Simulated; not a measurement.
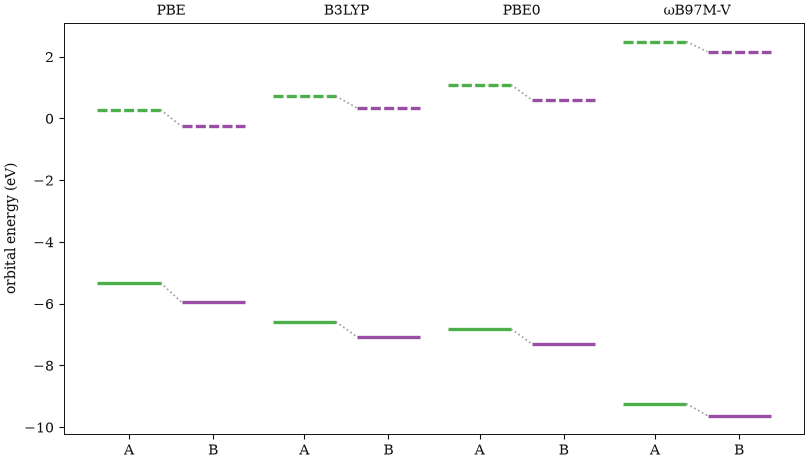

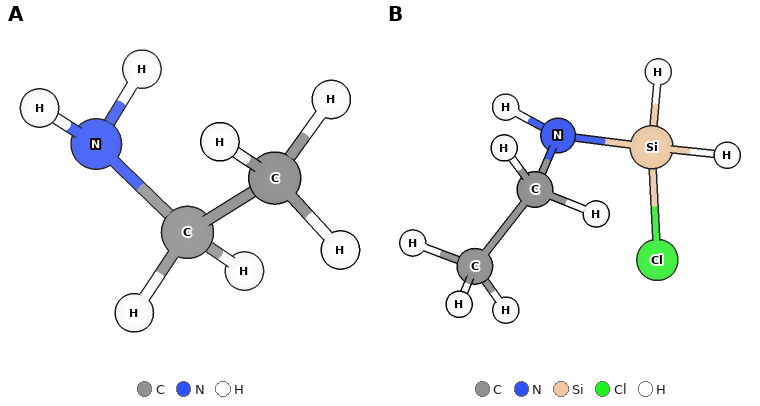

One change: A, C₂H₇N (SMILES CCN), becomes B, C₂H₈ClNSi (SMILES CCN[SiH2]Cl). H on N is replaced by SiH₂Cl (bound through Si). HOMO (solid) and LUMO (dashed) computed in def2-TZVPP at PBE0-D4/def2-TZVP geometries, both minima by their frequencies, gas phase. Empty levels above zero depend strongly on the basis.

What does the change do to HOMO and LUMO?

PBE: the HOMO falls by 0.63 eV, the LUMO falls by 0.54 eV, and the separation goes from 5.61 to 5.70 eV. B3LYP: the HOMO falls by 0.48 eV, the LUMO falls by 0.39 eV, and the separation goes from 7.32 to 7.41 eV. PBE0: the HOMO falls by 0.48 eV, the LUMO falls by 0.50 eV, and the separation goes from 7.91 to 7.90 eV. ωB97M-V: the HOMO falls by 0.38 eV, the LUMO falls by 0.33 eV, and the separation goes from 11.73 to 11.78 eV.

Do the functionals agree on the effect?

They agree on the direction for both levels; the HOMO shift lies between −0.63 and −0.38 eV and the LUMO shift between −0.54 and −0.33 eV, while the separations themselves differ by up to 6.1 eV between functionals.

Note: one conformer of each flexible molecule.
